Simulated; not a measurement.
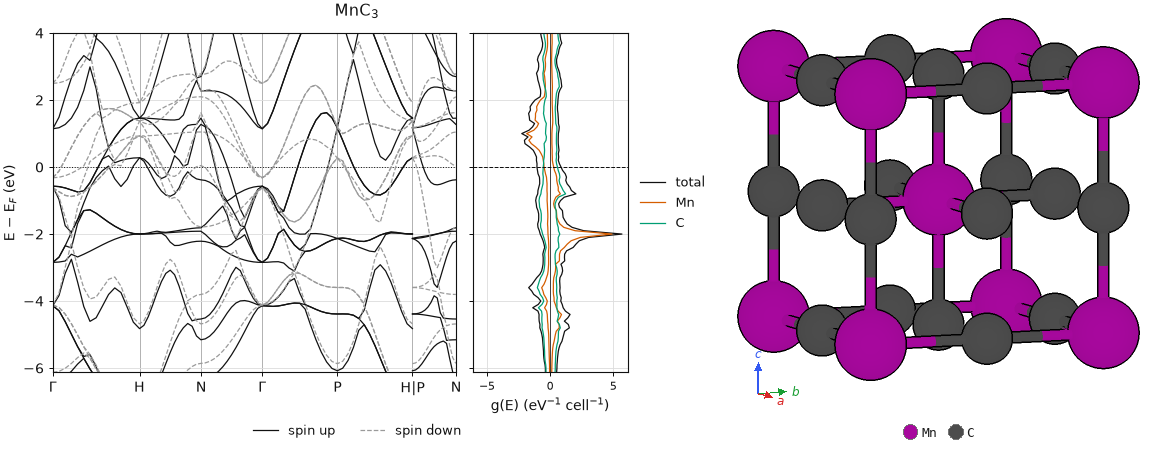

Band structure and density of states, beside the structure. Energies are counted from the Fermi level. The partial curves are projected on Löwdin-orthogonalised atomic shells. Spin-down states are drawn negative.

Calculation on MnC3, space group Im-3m, 4 atoms in the cell.

Level of theory: DFT PBE, scalar-relativistic, plane waves, PAW, spin-polarised, 16×16×16 k mesh, 420 eV cutoff, Gaussian smearing of 0.1 eV.

**Metal, semiconductor or insulator?**

A metal: 3 spin-up and 6 spin-down bands cross the Fermi level along this path.

**Which states dominate at the Fermi level?**

By projected weight, the states within 0.3 eV of the Fermi level are C (60 %) and Mn (40 %).

The structure is an invented one, so it need not be a known or stable phase.

The run behind this (4 atoms in its input, 2 SCF iterations) took 81 s of wall time on one thread of Intel Xeon at 2.7 GHz, with a peak memory of 0.46 GiB. The host was shared with other jobs. The program was a development build.
